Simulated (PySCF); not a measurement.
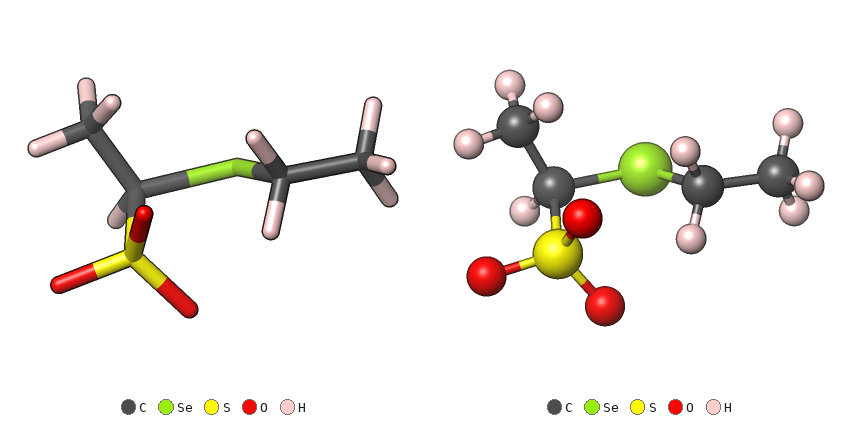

Two views of one molecule.

Charge −1, singlet. Computed geometry: GFN2-xTB optimisation. No frequency run is at hand to confirm it as a minimum.

What is the molecular formula?

C₄H₉O₃SSe⁻, 18 atoms: 4 carbon, 9 hydrogen, 3 oxygen, 1 sulfur and 1 selenium.

Write the SMILES.

CC[Se][C@H](C)S(=O)(=O)[O-]

More results for the same structure follow; atom numbers are the same in all pictures, views and colours differ.

### Shape

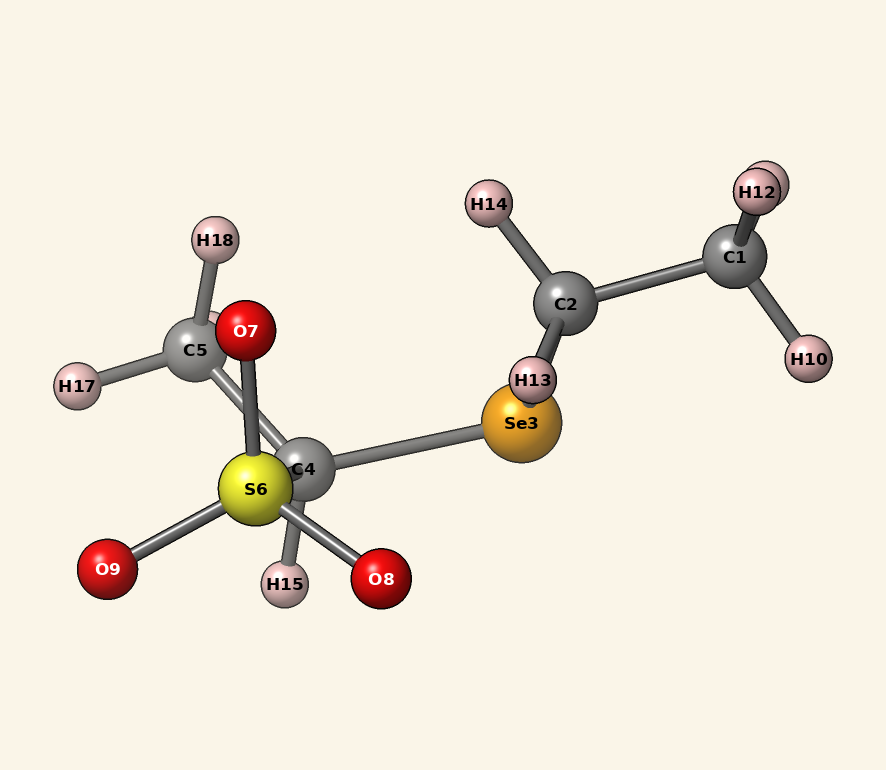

C4 lies behind S6. The molecule seen a little off the S6–C4 bond, S6 in front. Distant atoms are faded towards the background colour. No frequency run is at hand to confirm it as a minimum.

What is the torsion angle O7–S6–C4–Se3? The sign is positive where the front bond must turn clockwise to cover the back bond.

78°, synclinal (gauche). The bonds about S6–C4 are staggered.

### Electronic properties

No frequency run is at hand to confirm it as a minimum. Properties computed with PBE0/pcSseg-1, gas phase (PySCF 2.14.0).

What is the HOMO energy (Kohn–Sham orbital)?

−2.22 eV.

### Quadrupole coupling

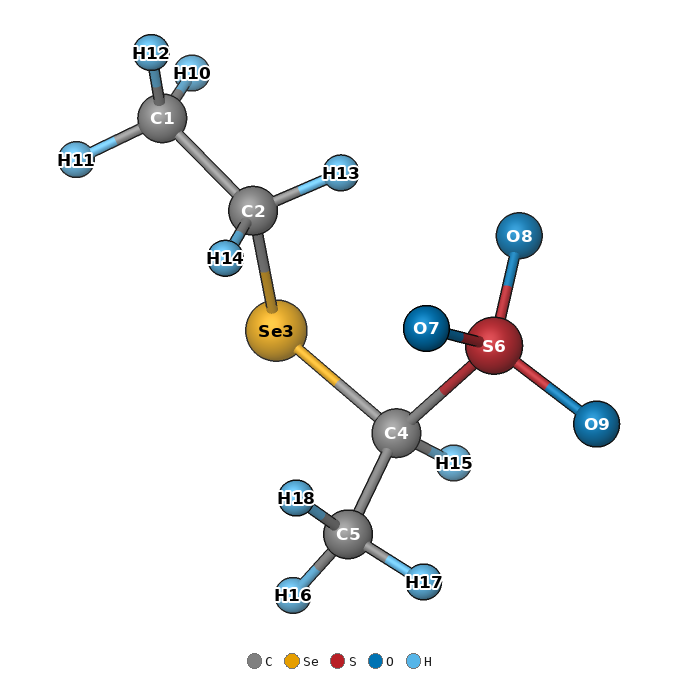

No frequency run is at hand to confirm it as a minimum. Electric field gradients from the ground-state density, PBE0/pcSseg-1 (PySCF 2.14.0), non-relativistic apart from any core potentials.

Give the largest field-gradient component, the quadrupole coupling constant and the asymmetry for 33S at S6 (Q = −67.81 mb), 17O at O7 (Q = −25.6 mb), 17O at O8 (Q = −25.6 mb), 17O at O9 (Q = −25.6 mb), 2H at H10 (Q = 2.86 mb), 2H at H11 (Q = 2.86 mb).

```csv
atom,V_zz (a.u.),e²qQ/h (MHz),η
S6,0.291,−4.64,0.17
O7,1.374,−8.27,0.25
O8,1.400,−8.42,0.15
O9,1.371,−8.25,0.21
H10,0.314,0.211,0.01
H11,0.312,0.210,0.01
```

### NMR shielding

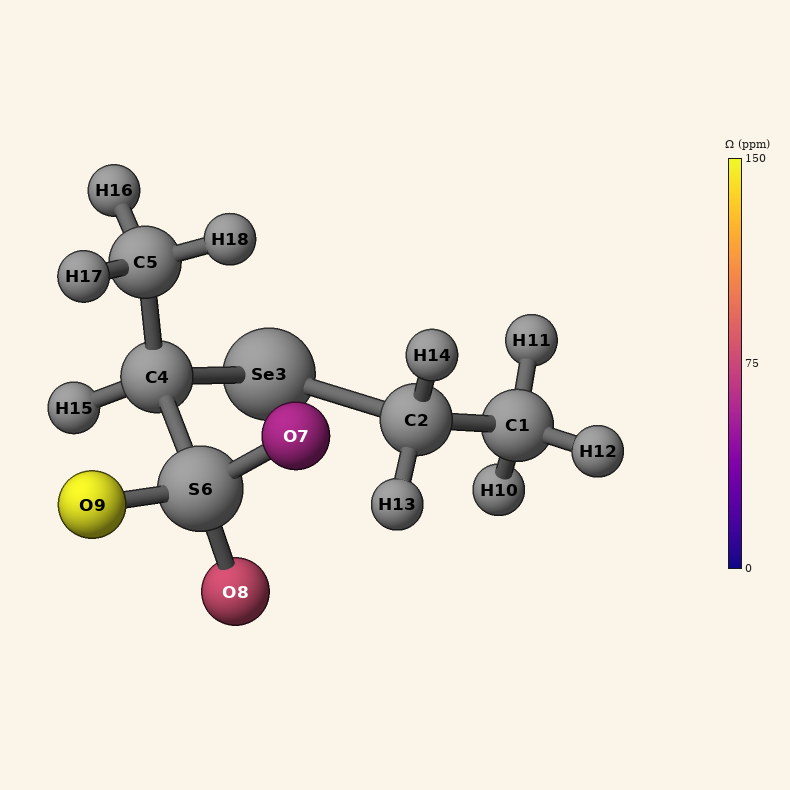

The O atoms are coloured by the span of their shielding tensor. No frequency run is at hand to confirm it as a minimum. Method: GIAO PBE0/pcSseg-1 NMR shielding, non-relativistic, gas phase (PySCF 2.14.0). Principal shieldings σ11 ≤ σ22 ≤ σ33, span Ω = σ33 − σ11, skew κ = 3(σiso − σ22)/Ω.

Which O atom has the most anisotropic shielding?

O9, with a span of 147 ppm.

Give the shielding tensors of the O atoms.

| atom | σ11 | σ22 | σ33 | σiso | Ω | κ |
| --- | --- | --- | --- | --- | --- | --- |
| O7 | 83.2 | 98.5 | 144.0 | 108.6 | 60.8 | 0.50 |
| O8 | 84.9 | 93.6 | 164.5 | 114.3 | 79.6 | 0.78 |
| O9 | 39.0 | 107.3 | 186.5 | 110.9 | 147.5 | 0.07 |

Shieldings and span in ppm.

The geometry is semi-empirical. Around Se such bond lengths and angles can be off by a tenth of an ångström or more and by several degrees, and values that hang on the shape move with them.

Cost: the PBE0/pcSseg-1 NMR shielding run behind this (18 atoms in its input) took 78 s of wall time on one thread (processor not recorded).
